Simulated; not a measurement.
Cl2H4N2Ti (SMILES [NH2][Ti]([NH2])([Cl])[Cl])

Input

```
crystal:
  periodic: [false, false, false]
  atoms:
    - {symbol: N, position_ang: [-1.162608, 0.889365, -0.536167]}
    - {symbol: Ti, position_ang: [0.401696, -0.106980, -0.455576]}
    - {symbol: N, position_ang: [0.513173, -0.719601, 1.287170]}
    - {symbol: Cl, position_ang: [0.248037, -1.817297, -1.846946]}
    - {symbol: Cl, position_ang: [2.123502, 1.203675, -0.905382]}
    - {symbol: H, position_ang: [-1.808257, 1.053650, 0.221460]}
    - {symbol: H, position_ang: [-1.473737, 1.347234, -1.383578]}
    - {symbol: H, position_ang: [1.047987, -0.263353, 2.014560]}
    - {symbol: H, position_ang: [0.198706, -1.632994, 1.587359]}
basis:
  gaussian: {orbitals: def2-TZVPP}
hamiltonian: {xc: pbe0, dispersion: d4}
output: {orbitals: {seedname: orbitals}}
```

Launched as:

```sh
dft run in.yaml --threads 4 --pin off --events-out ev --progress --plain --max-ram 10444MiB
```

Geometry: PBE0-D4/def2-TZVP.

These are results of an electronic-structure code, RKS PBE0-D4/def2-TZVPP, not measurements.

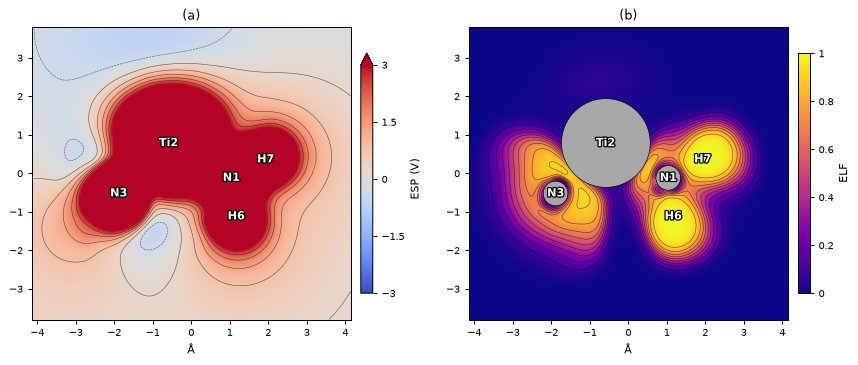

Figure 1. (a) electrostatic potential; (b) ELF on the plane of atoms Ti2, N1 and H6. Grey discs cover the atomic cores in the ELF map.

### Describe what can be read from this map.

Atoms in the plane: N, Ti and H. Ti–N (1.85 Å): the ELF peaks at about 0.90 in the valence shell of N, 0.6 Å from its nucleus, and is about 0.40 at the midpoint. N–H (1.01 Å): the ELF climbs to about 1 towards the hydrogen, as it does in any bond to H: a covalent bond by its length. In this plane, outside the dense part of the molecule, the potential is most negative (−0.6 V) near Cl5, which lies off the plane.

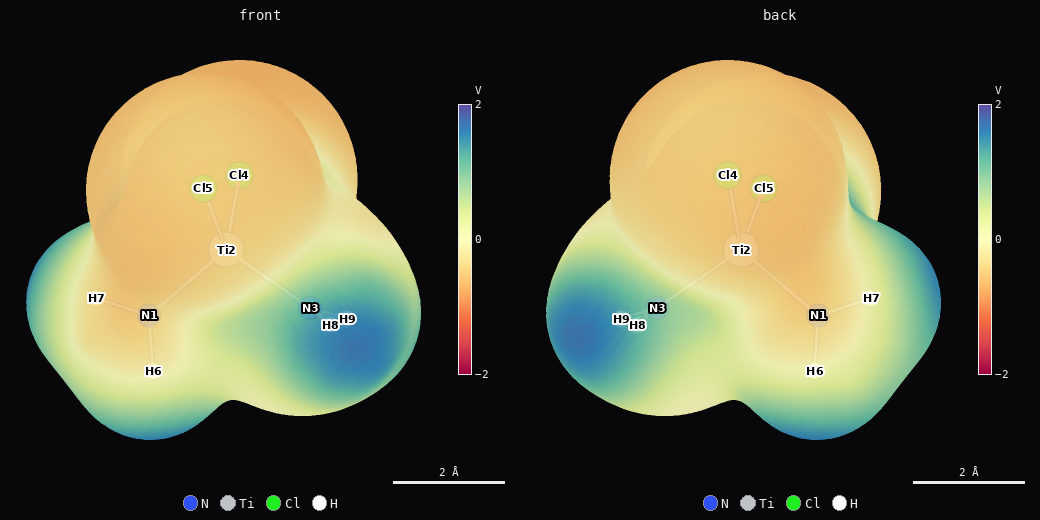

Figure 2. The molecular electrostatic potential painted on the density surface at 0.001 e/bohr³, seen from the front and from behind; the colour scale runs from red (negative) to blue (positive).

### Describe the electrostatic potential map.

The most negative region (about −0.7 V) lies over Cl4 and Cl5, the most positive (about +1.7 V) over H8 and H9.

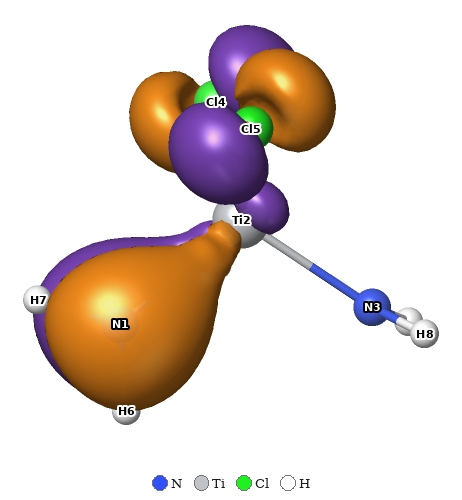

Figure 3. One frontier orbital at ±0.15 Å⁻³ᐟ² (orange and purple are the two phases), seen across its widest extent.

### Which orbital is it: HOMO or LUMO?

The HOMO, at −7.91 eV. Its weight (Hirshfeld) is mainly on N1 (about 55 %), Cl4 (about 15 %), Cl5 (about 15 %) and Ti2 (about 10 %); largely a combination of lone pairs on N1, Cl4 and Cl5.

Timing: a run of the PBE0-D4/def2-TZVPP single point behind this (9 atoms in its input) took 4.5 s (wall time) on 4 threads of Arm Neoverse V2. The host was shared, and the program was a development build.
